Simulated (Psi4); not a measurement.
C$_{3}$H$_{2}$O (charge −1): single-point calculation

The run: single-point calculation of C$_{3}$H$_{2}$O, charge −1, multiplicity 2, SMILES [O-][C]1C=C1. Method and program: CAM-B3LYP/cc-pVTZ, UKS (Psi4 1.11).

The geometry comes from this level: GFN2-xTB.

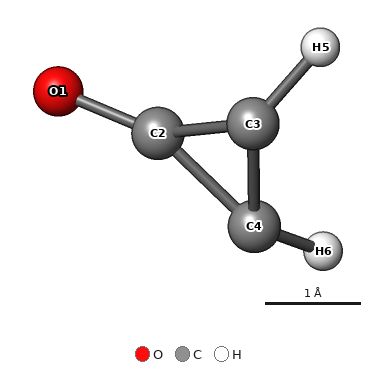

Figure 1. The input geometry (ball-and-stick view, seen at a tilt; atoms are numbered from 1 in the order of the input). Bond lengths as drawn: C–C 1.41 to 1.49 Å, C–H 1.09 Å and C–O 1.24 Å.

Input (c3h2o.py):
```python
import psi4

psi4.set_memory('1600 MB')
psi4.set_num_threads(1)
psi4.set_output_file('run.log', False)

m = psi4.geometry("""
-1 2
O      0.414620    -1.583530     1.109650
C      0.070660    -0.676800     0.340290
C      0.291900     0.022300    -0.866390
C     -0.838520     0.357820     0.037090
H      1.152460     0.608270    -1.201790
H     -1.091120     1.271950     0.581150
symmetry c1
""")

psi4.set_options({
    'basis': 'cc-pVTZ',
    'reference': 'uks',
    'puream': True,
    'scf_type': 'pk',
    'dft_radial_points': 99,
    'dft_spherical_points': 590,
    'maxiter': 150,
})

e_tot, wfn = psi4.energy('CAM-B3LYP', molecule=m, return_wfn=True)
print('E =', round(e_tot, 9))
```

Command:
```bash
python c3h2o.py
```

Log:
```
:21:20:31,76 INFO     [psi4.driver.task_planner:259] PLANNING Atomic:  keywords={'DFT_RADIAL_POINTS': 99, 'DFT_SPHERICAL_POINTS': 590, 'MAXITER': 150, 'PUREAM': 1, 'REFERENCE': 'UKS', 'SCF_TYPE': 'PK', 'function_kwargs': {}}
:21:20:31,79 INFO     [psi4.driver.driver:531] Compute energy(): method=cam-b3lyp, basis=cc-pvtz, molecule=default, nre=94.32917607723564
:21:21:37,66 INFO     [psi4.driver.driver:534] Return energy(): -190.6070835425444

    h
    h
    h

    -----------------------------------------------------------------------

    Memory:     1.5 GiB
    Threads:    1
                ecpint, einsums, f̶o̶r̶t̶e̶, gauxc, gcp, g̶d̶m̶a̶, geometric, g̶p̶u̶_̶d̶f̶c̶c̶,
                i̶n̶t̶e̶g̶r̶a̶t̶o̶r̶x̶x̶, i̶p̶i̶, libefp, m̶d̶i̶, m̶p̶2̶d̶, m̶r̶c̶c̶, ooo,
                o̶p̶e̶n̶f̶e̶r̶m̶i̶o̶n̶p̶s̶i̶4̶, pcmsolver, p̶s̶i̶4̶f̶o̶c̶k̶c̶i̶, p̶s̶i̶x̶a̶s̶,
                p̶y̶e̶i̶n̶s̶u̶m̶s̶, r̶e̶s̶p̶, s̶i̶m̶i̶n̶t̶, s̶n̶s̶m̶p̶2̶,
                v̶2̶r̶d̶m̶_̶c̶a̶s̶s̶c̶f̶

   => Loading Basis Set <=

    Name: CC-PVTZ
    Role: ORBITAL
    Keyword: BASIS

         ---------------------------------------------------------
                                   SCF
                              UKS Reference
                        1 Threads,   1525 MiB Core
         ---------------------------------------------------------

  ==> Geometry <==

    Molecular point group: c1
    Full point group: C1

    Geometry (in Angstrom), charge = -1, multiplicity = 2:

       Center              X                  Y                   Z               Mass
    ------------   -----------------  -----------------  -----------------  -----------------
         O            0.396436307739    -1.083745290780     0.901262242060    15.994914619570
         C            0.052476307739    -0.177015290780     0.131902242060    12.000000000000
         C            0.273716307739     0.522084709220    -1.074777757940    12.000000000000
         C           -0.856703692261     0.857604709220    -0.171297757940    12.000000000000
         H            1.134276307739     1.108054709220    -1.410177757940     1.007825032230
         H           -1.109303692261     1.771734709220     0.372762242060     1.007825032230

  Running in c1 symmetry.

  Rotational constants: A =      0.91011  B =      0.27012  C =      0.21315 [cm^-1]
  Rotational constants: A =  27284.40951  B =   8097.93191  C =   6390.18109 [MHz]
  Nuclear repulsion =   94.329176077235644

  Charge       = -1
  Multiplicity = 2
  Electrons    = 29
  Nalpha       = 15
  Nbeta        = 14

  ==> Algorithm <==

  SCF Algorithm Type is PK.
  DIIS enabled.
  MOM disabled.
  Fractional occupation disabled.
  Guess Type is SAD.
  Energy threshold   = 1.00e-06
  Density threshold  = 1.00e-06
  Integral threshold = 1.00e-12

  ==> Primary Basis <==

  Basis Set: CC-PVTZ
    Blend: CC-PVTZ
    Number of shells: 52
    Number of basis functions: 148
    Number of Cartesian functions: 170
    Spherical Harmonics?: true
    Max angular momentum: 3

  ==> DFT Potential <==

   => LibXC <=

    Version 7.1.2

   => Composite Functional: CAM-B3LYP <=

    CAM-B3LYP Hyb-GGA Exchange-Correlation Functional

    Deriv               =              1
    GGA                 =           TRUE
    Meta                =          FALSE

    Exchange Hybrid     =           TRUE
    MP2 Hybrid          =          FALSE

   => Exchange Functionals <=

    0.3500         Becke 88 [omega = 0.3300]
    0.4600   Short-range recipe for B88 functional - erf [omega = 0.3300]

   => Exact (HF) Exchange <=

    0.4600            HF,LR [omega = 0.3300]
    0.1900               HF

   => Correlation Functionals <=

    0.1900   Vosko, Wilk & Nusair (VWN5)
    0.8100   Lee, Yang & Parr

   => LibXC Density Thresholds  <==

    XC_HYB_GGA_XC_CAM_B3LYP:  1.00E-14

   => Molecular Quadrature <=

    Radial Scheme          =       TREUTLER
    Pruning Scheme         =           NONE
    Nuclear Scheme         =       TREUTLER

    Blocking Scheme        =         OCTREE
    BS radius alpha        =              1
    Pruning alpha          =              1
    Radial Points          =             99
    Spherical Points       =            590
    Total Points           =         333915
    Total Blocks           =           2460
    Max Points             =            256
    Max Functions          =            148
    Weights Tolerance      =       1.00E-15

  ==> Integral Setup <==

  Using integral reordering PK algorithm.
  Sizing the integral batches needed.
  Building batch lookup table.
   Calculation information:
      Number of atoms:                   6
      Number of AO shells:              52
      Number of primitives:            120
      Number of atomic orbitals:       170
      Number of basis functions:       148

      Integral cutoff                 1.00e-12
      Number of threads:                 1

	Batch   1 pq = [       0,   11026] index = [             0,60791851] size =     60791851
  Task number: 3
  Buffer size: 30375000
  Buffer per thread: 2
  We computed 969139 shell quartets total.
  Whereas there are 950131 unique shell quartets.
     2.00 percent of shell quartets recomputed by reordering.

  Computing range-separated integrals for PK
  wK Task number: 2
  wK Buffer size: 60750000
  wK Buffer per thread: 2
  We computed 930052 wK shell quartets total.
  Whereas there are 950131 wK unique shell quartets.

  ==> DiskJK: Disk-Based J/K Matrices <==

    J tasked:                  Yes
    K tasked:                  Yes
    wK tasked:                 Yes
    Omega:               3.300E-01
    Memory [MiB]:             1029
    Schwarz Cutoff:          1E-12

  Cached 9.1% of DFT collocation blocks in 0.114 [GiB].

  Minimum eigenvalue in the overlap matrix is 6.7344347236E-04.
  Reciprocal condition number of the overlap matrix is 1.0299818713E-04.
    Using symmetric orthogonalization.

  ==> Pre-Iterations <==

  SCF Guess: Superposition of Atomic Densities via on-the-fly atomic UHF (no occupation information).

   -------------------------
    Irrep   Nso     Nmo
   -------------------------
     A        148     148
   -------------------------
    Total     148     148
   -------------------------

  ==> Iterations <==

                        Total Energy        Delta E     RMS |[F,P]|

   @UKS iter SAD:  -189.97414920302353   -1.89974e+02   0.00000e+00
   @UKS iter   1:  -190.30782356166918   -3.33674e-01   5.37456e-03 DIIS/ADIIS
   @UKS iter   2:  -190.32967917896173   -2.18556e-02   5.47409e-03 DIIS/ADIIS
   @UKS iter   3:  -190.60140258707719   -2.71723e-01   8.01853e-04 DIIS/ADIIS
   @UKS iter   4:  -190.60595186466821   -4.54928e-03   3.28894e-04 DIIS/ADIIS
   @UKS iter   5:  -190.60700296562803   -1.05110e-03   4.17856e-05 DIIS
   @UKS iter   6:  -190.60705815054027   -5.51849e-05   2.47861e-05 DIIS
   @UKS iter   7:  -190.60707622375455   -1.80732e-05   1.13029e-05 DIIS
   @UKS iter   8:  -190.60708236002378   -6.13627e-06   4.76324e-06 DIIS
   @UKS iter   9:  -190.60708338824597   -1.02822e-06   1.55880e-06 DIIS
   @UKS iter  10:  -190.60708354254439   -1.54298e-07   5.62051e-07 DIIS
  Energy and wave function converged.

  ==> Post-Iterations <==

   Electrons on quadrature grid:
      Nalpha   =   15.0000001473 ; deviation = 1.473e-07
      Nbeta    =   14.0000000399 ; deviation = 3.988e-08
      Ntotal   =   29.0000001872 ; deviation = 1.872e-07

   @Spin Contamination Metric:   1.927750260E-02
   @S^2 Expected:                7.500000000E-01
   @S^2 Observed:                7.692775026E-01
   @S   Expected:                5.000000000E-01
   @S   Observed:                5.000000000E-01

    Orbital Energies [Eh]
    ---------------------

    Alpha Occupied:

       1A    -18.946110     2A    -10.104436     3A    -10.028646
       4A    -10.028360     5A     -0.869881     6A     -0.718969
       7A     -0.439077     8A     -0.384697     9A     -0.309378
      10A     -0.256021    11A     -0.250948    12A     -0.175386
      13A     -0.119684    14A     -0.081452    15A      0.003600

    Alpha Virtual:

      16A      0.259500    17A      0.289369    18A      0.306627
      19A      0.387453    20A      0.404826    21A      0.423525
      22A      0.497814    23A      0.509320    24A      0.574250
      25A      0.583842    26A      0.585684    27A      0.611856
      28A      0.645552    29A      0.674128    30A      0.677263
      31A      0.687394    32A      0.723186    33A      0.762337
      34A      0.798127    35A      0.800092    36A      0.819987
      37A      0.861716    38A      0.932104    39A      1.002509
      40A      1.030684    41A      1.100289    42A      1.104161
      43A      1.158644    44A      1.165592    45A      1.213764
      46A      1.215078    47A      1.243319    48A      1.332456
      49A      1.343212    50A      1.414100    51A      1.430961
      52A      1.475373    53A      1.492370    54A      1.517313
      55A      1.537288    56A      1.601190    57A      1.623791
      58A      1.653704    59A      1.755184    60A      1.876297
      61A      1.947657    62A      2.009229    63A      2.108855
      64A      2.265970    65A      2.348556    66A      2.349034
      67A      2.375311    68A      2.430133    69A      2.453777
      70A      2.470131    71A      2.570226    72A      2.608871
      73A      2.635182    74A      2.709596    75A      2.758387
      76A      2.812927    77A      2.829054    78A      2.886983
      79A      2.932416    80A      2.981451    81A      2.984978
      82A      2.989581    83A      3.100931    84A      3.125964
      85A      3.204335    86A      3.233047    87A      3.248971
      88A      3.272925    89A      3.285604    90A      3.309161
      91A      3.333718    92A      3.367667    93A      3.369444
      94A      3.422684    95A      3.464051    96A      3.468197
      97A      3.598696    98A      3.606861    99A      3.623979
     100A      3.695749   101A      3.753539   102A      3.764478
     103A      3.883485   104A      3.920779   105A      3.944147
     106A      3.951788   107A      4.030471   108A      4.039864
     109A      4.113859   110A      4.175247   111A      4.210190
     112A      4.293166   113A      4.339713   114A      4.378824
     115A      4.415660   116A      4.422822   117A      4.575386
     118A      4.579682   119A      4.595774   120A      4.625625
     121A      4.852505   122A      4.861606   123A      5.141407
     124A      5.241744   125A      5.270790   126A      5.400981
     127A      5.411454   128A      5.416249   129A      5.497849
     130A      5.505204   131A      5.564597   132A      5.676141
     133A      5.733422   134A      5.916359   135A      6.014385
     136A      6.140963   137A      6.619335   138A      6.655176
     139A      6.656153   140A      6.805938   141A      6.996395
     142A      7.179905   143A      7.289129   144A      7.310805
     145A      8.441762   146A     12.027507   147A     12.235737
     148A     12.803155

    Beta Occupied:

       1A    -18.947166     2A    -10.104930     3A    -10.020413
       4A    -10.020077     5A     -0.871279     6A     -0.711064
       7A     -0.417045     8A     -0.375176     9A     -0.308151
      10A     -0.246443    11A     -0.241942    12A     -0.165574
      13A     -0.087586    14A     -0.073422

    Beta Virtual:

      15A      0.226553    16A      0.266372    17A      0.292206
      18A      0.310160    19A      0.388384    20A      0.413634
      21A      0.426702    22A      0.514866    23A      0.519521
      24A      0.576926    25A      0.587497    26A      0.594440
      27A      0.620761    28A      0.662660    29A      0.679407
      30A      0.680154    31A      0.699599    32A      0.732278
      33A      0.776941    34A      0.800919    35A      0.811265
      36A      0.821383    37A      0.874972    38A      0.935876
      39A      1.011092    40A      1.033904    41A      1.106707
      42A      1.114336    43A      1.167525    44A      1.169893
      45A      1.218408    46A      1.226650    47A      1.251947
      48A      1.335965    49A      1.357414    50A      1.418298
      51A      1.444225    52A      1.487952    53A      1.501660
      54A      1.525413    55A      1.548298    56A      1.605512
      57A      1.633603    58A      1.659022    59A      1.763303
      60A      1.888987    61A      1.946810    62A      2.012655
      63A      2.109857    64A      2.289022    65A      2.349939
      66A      2.355533    67A      2.375831    68A      2.435962
      69A      2.476232    70A      2.477419    71A      2.577245
      72A      2.621772    73A      2.640208    74A      2.718436
      75A      2.768079    76A      2.824010    77A      2.841361
      78A      2.895648    79A      2.944420    80A      2.986820
      81A      3.000381    82A      3.002256    83A      3.116208
      84A      3.131232    85A      3.221929    86A      3.237933
      87A      3.260521    88A      3.293564    89A      3.294671
      90A      3.312404    91A      3.352694    92A      3.381366
      93A      3.384658    94A      3.441266    95A      3.475734
      96A      3.490177    97A      3.605544    98A      3.613250
      99A      3.645264   100A      3.709310   101A      3.761638
     102A      3.779521   103A      3.890958   104A      3.930910
     105A      3.951375   106A      3.959196   107A      4.040339
     108A      4.046447   109A      4.124290   110A      4.182642
     111A      4.219590   112A      4.301585   113A      4.345469
     114A      4.389090   115A      4.423578   116A      4.426204
     117A      4.579769   118A      4.586441   119A      4.614311
     120A      4.636443   121A      4.856846   122A      4.868026
     123A      5.145748   124A      5.246208   125A      5.280278
     126A      5.410374   127A      5.419438   128A      5.420787
     129A      5.496271   130A      5.504868   131A      5.573181
     132A      5.685623   133A      5.741983   134A      5.915895
     135A      6.015907   136A      6.152142   137A      6.618702
     138A      6.651848   139A      6.652821   140A      6.803864
     141A      6.998128   142A      7.176689   143A      7.289948
     144A      7.309773   145A      8.446566   146A     12.032198
     147A     12.246290   148A     12.803061

    Final Occupation by Irrep:
              A
    DOCC [    14 ]
    SOCC [     1 ]
    NA   [    15 ]
    NB   [    14 ]

  @UKS Final Energy:  -190.60708354254439

   => Energetics <=

    Nuclear Repulsion Energy =             94.3291760772356440
    One-Electron Energy =                -451.7402214847185178
    Two-Electron Energy =                 185.5622648861130983
    DFT Exchange-Correlation Energy =     -18.7583030211745978
    Empirical Dispersion Energy =           0.0000000000000000
    VV10 Nonlocal Energy =                  0.0000000000000000
    Total Energy =                       -190.6070835425443875

  UHF NO Occupations:
  HONO-2 :   13  A 1.9997258
  HONO-1 :   14  A 1.9909559
  HONO-0 :   15  A 1.0000000
  LUNO+0 :   16  A 0.0090441
  LUNO+1 :   17  A 0.0002742
  LUNO+2 :   18  A 0.0001170
  LUNO+3 :   19  A 0.0001042

Computation Completed

Properties will be evaluated at   0.000000,   0.000000,   0.000000 [a0]

Properties computed using the SCF density matrix

 Multipole Moments:

 ------------------------------------------------------------------------------------
     Multipole            Electronic (a.u.)      Nuclear  (a.u.)        Total (a.u.)
 ------------------------------------------------------------------------------------

 L = 1.  Multiply by 2.5417464519 to convert [e a0] to [Debye]
 Dipole X            :          0.2177690            0.0253159            0.2430850
 Dipole Y            :         -2.1743424            2.6945073            0.5201649
 Dipole Z            :          1.0871800           -0.9682148            0.1189652
 Magnitude           :                                                    0.5863570

 ------------------------------------------------------------------------------------

	total time  =         66 seconds =       1.10 minutes
```

Standard output:
```
E = -190.607083543
```

Key numbers:

| quantity | value |
| --- | --- |
| outcome | converged |
| total energy | −190.607084 hartree |
| basis functions | 148 |
| ⟨S²⟩ | 0.769 |
| hardware | 1 thread of Intel Xeon (Sapphire Rapids), 16 GiB of memory available, shared host |
| wall time | 67 s |
| peak memory | 1.3 GiB |

Remarks:

The record of the run, not the program, notes: unbound anion.
